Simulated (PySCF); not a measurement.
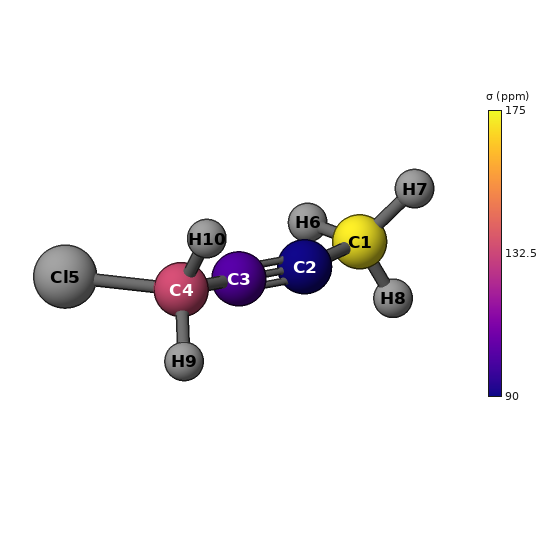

Atoms are coloured by their isotropic NMR shieldings (C only, the others grey). Geometry: a frame of a GFN2-xTB molecular-dynamics simulation, not a minimum. Method: GIAO PBE0/pcSseg-1 NMR shielding, non-relativistic, gas phase (PySCF 2.14.0).

**Which C atom is the most shielded (lowest chemical shift)?**

C1 (171.4 ppm).

**Which C atom is the least shielded (highest chemical shift)?**

C2 (90.3 ppm).

**How wide is the range of C shifts?**

81.1 ppm.

List the isotropic NMR shieldings of the C atoms.

```csv
atom,σ (ppm)
C1,171.4
C2,90.3
C3,102.8
C4,134.3
```

Run time: the PBE0/pcSseg-1 NMR shielding run behind this (10 atoms in its input) took 15 s of wall time on one thread (processor not recorded).
